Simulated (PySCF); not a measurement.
```xyz
3
charge 0, multiplicity 1
S     1.0256   -1.1996    1.0559
H     1.7091   -0.2980    0.3356
H     0.4758   -0.2490    1.8260
```

What structure does this define?

It has 3 atoms: 2 hydrogen and 1 sulfur (H₂S). The point group is C2v. Coordination: 1 S bent.

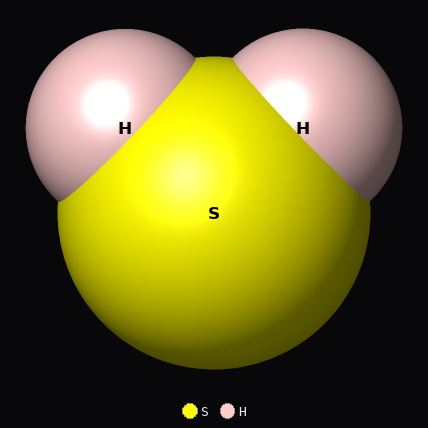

The picture comes from a calculation with PySCF.

The PBE0-D4/def2-TZVP vibrational analysis behind this (3 atoms in its input) took 4 s of wall time on 4 threads of Arm Neoverse V2. The host was shared with other jobs, which can slow a run.
